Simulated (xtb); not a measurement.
**C2H7Sn (SMILES [CH3][SnH][CH3]): GFN2-xTB**

Aim: a geometry optimisation of C2H7Sn. 

The results are computed with xtb 6.7.1.

5 further runs of the same task are left out: 2 that didn't finish, 3 set aside as unsound or not needed.

## Step 1: The molecule

C2H7Sn has 10 atoms, charge 0, and is taken as a doublet. As SMILES, `[CH3][SnH][CH3]`. Geometry: a rough force-field guess. The run starts from this shape.

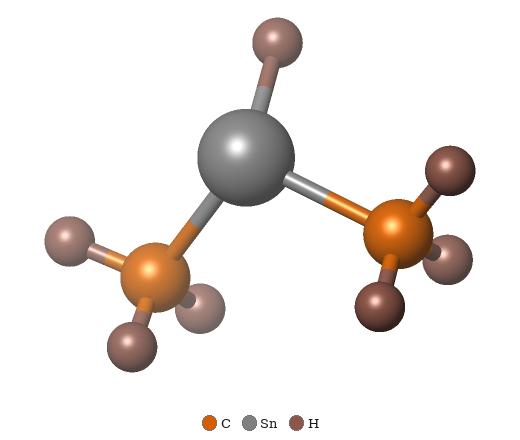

Viewed from a chosen angle; carbon orange, tin grey, hydrogen brown.

## Step 2: A structure relaxation at GFN2-xTB

Contents of xcontrol:

```
$chrg 0
$spin 1
$end
```

Contents of struc.tmol:

```
$coord
     -2.361023820107      1.822829819814     -1.205645267511  c
      1.442994868764      0.852455454819     -0.967350803196  sn
      1.838514546648     -1.804877421630      2.023329761637  c
     -2.922083506509      2.802274870208      0.570508317025  h
     -3.605597445786      0.186515968501     -1.636502823926  h
     -2.704009111727      3.310989142957     -2.794149047872  h
      2.452675537152     -0.531957904082     -3.802884853197  h
      0.800487986391     -3.469537164813      1.649730906798  h
      1.295407258431     -0.898942717484      3.932142120121  h
      3.919480955086     -2.366126080644      2.236301895882  h
$end
```

On the command line:

```console
$ xtb struc.tmol -o -I xcontrol --gfn 2 --json --parallel 1 > struc.out
```

Log:

```text
* xtb version 6.7.1
[...]
          :  # basis functions                  25          :
[...]
          :  # electrons                        19          :
[...]
          :  Hamiltonian                  GFN2-xTB          :
[...]
          :  net charge                          0          :
          :  unpaired electrons                  1          :
[...]
   *** convergence criteria satisfied after 13 iterations ***
[...]
   *** GEOMETRY OPTIMIZATION CONVERGED AFTER 8 ITERATIONS ***
[...]
   *** convergence criteria satisfied after 3 iterations ***
[...]
         ::                     SUMMARY                     ::
         :::::::::::::::::::::::::::::::::::::::::::::::::::::
         :: total energy              -9.880482877341 Eh    ::
         :: gradient norm              0.000764733778 Eh/a0 ::
         :: HOMO-LUMO gap              5.273760572155 eV    ::
         ::.................................................::
         :: SCC energy                -9.991802709607 Eh    ::
         :: -> isotropic ES            0.004475542988 Eh    ::
         :: -> anisotropic ES          0.004549923595 Eh    ::
         :: -> anisotropic XC          0.006388896922 Eh    ::
         :: -> dispersion             -0.004642516078 Eh    ::
         :: repulsion energy           0.111319832267 Eh    ::
         :: add. restraining           0.000000000000 Eh    ::
         :: total charge              -0.000000000000 e     ::
         :::::::::::::::::::::::::::::::::::::::::::::::::::::
[...]
        10        1.0000           -0.3464460              -9.4273 (HOMO)
        11                         -0.1526389              -4.1535 (LUMO)
[...]
     #   Z          covCN         q      C6AA      α(0)
     1   6          3.625    -0.156    24.012     7.061
     2  50          2.580     0.163   394.791    39.452
     3   6          3.625    -0.155    24.007     7.060
     4   1          0.925     0.037     2.487     2.466
     5   1          0.926     0.042     2.423     2.434
     6   1          0.925     0.039     2.461     2.453
     7   1          0.881    -0.088     5.193     3.567
     8   1          0.926     0.042     2.422     2.434
     9   1          0.925     0.037     2.484     2.464
    10   1          0.925     0.039     2.460     2.453
[...]
     #   Z sym  total        # sym  WBO       # sym  WBO       # sym  WBO
 ---------------------------------------------------------------------------
     1   6      3.940 --     6      0.980     4      0.978     5      0.971
                             2      0.811     3      0.115
     2  50      2.541 --     7      0.813     3      0.811     1      0.811
     3   6      3.940 --    10      0.980     9      0.978     8      0.970
                             2      0.811     1      0.115
     4   1      0.999 --     1      0.978
     5   1      0.998 --     1      0.971
     6   1      0.998 --     1      0.980
     7   1      0.979 --     2      0.813
     8   1      0.998 --     3      0.970
     9   1      0.999 --     3      0.978
    10   1      0.998 --     3      0.980
 ---------------------------------------------------------------------------
[...]
molecular dipole:
                 x           y           z       tot (Debye)
 q only:        0.015       0.182       0.189
   full:       -0.121       0.375       0.587       1.797
molecular quadrupole (traceless):
[...]
          | TOTAL ENERGY               -9.880482877341 Eh   |
          | GRADIENT NORM               0.000764733778 Eh/α |
          | HOMO-LUMO GAP               5.273760572155 eV   |
           -------------------------------------------------
[...]
```

Standard error:

```text
normal termination of xtb
```

It took 0.042 s on 1 thread of Arm Neoverse V2, shared host.

The path in brief:

```csv
step,energy from the first frame kept (eV)
0,0.0000
1,-0.4952
2,-0.5825
3,-0.6049
4,-0.6079
5,-0.6098
6,-0.6102
7,-0.6103
```

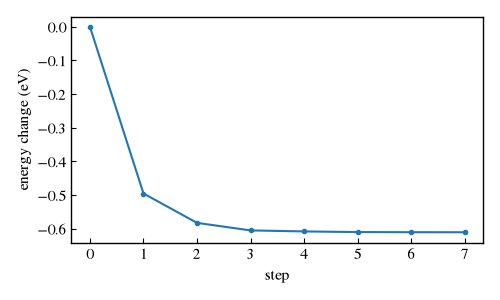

Energy along the run.

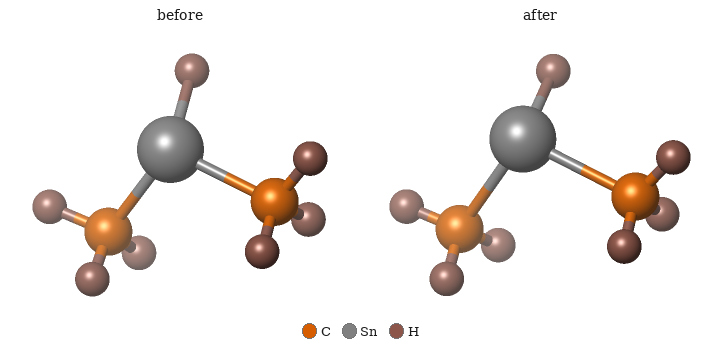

Before and after, at one scale.

After the run. Bond lengths: C1–Sn2 2.272 Å, Sn2–C3 2.271 Å, C1–H4 1.084 Å, C1–H5 1.084 Å, C1–H6 1.083 Å, Sn2–H7 1.812 Å, C3–H8 1.084 Å, C3–H9 1.084 Å, C3–H10 1.083 Å. Some angles: C1–Sn2–C3 104.7°, C1–Sn2–H7 102.2°, C3–Sn2–H7 102.3°, Sn2–C1–H4 110.2°, Sn2–C1–H5 106.2°, Sn2–C1–H6 112.0°, Sn2–C3–H8 106.0°, Sn2–C3–H9 110.2°, Sn2–C3–H10 111.9°, H4–C1–H5 109.7°.

## Step 3: Summary of results

Level: GFN2-xTB.

| quantity | value |
| --- | --- |
| total energy at the end | -9.88048 Eh |
| dipole moment | 1.80 D |
| HOMO energy (partly filled) | -9.43 eV |
| LUMO energy | -4.15 eV |
| dispersion energy | -12.19 kJ/mol |
| mean polarisability (D4 model) | 71.8 bohr³ |

In words: At the final geometry: Bond lengths: C1–Sn2 2.272 Å, Sn2–C3 2.271 Å, C1–H4 1.084 Å, C1–H5 1.084 Å, C1–H6 1.083 Å, Sn2–H7 1.812 Å, C3–H8 1.084 Å, C3–H9 1.084 Å, C3–H10 1.083 Å. Some angles: C1–Sn2–C3 104.7°, C1–Sn2–H7 102.2°, C3–Sn2–H7 102.3°, Sn2–C1–H4 110.2°, Sn2–C1–H5 106.2°, Sn2–C1–H6 112.0°, Sn2–C3–H8 106.0°, Sn2–C3–H9 110.2°, Sn2–C3–H10 111.9°, H4–C1–H5 109.7°. The optimisation took 8 steps and changed the energy by -0.610 eV.
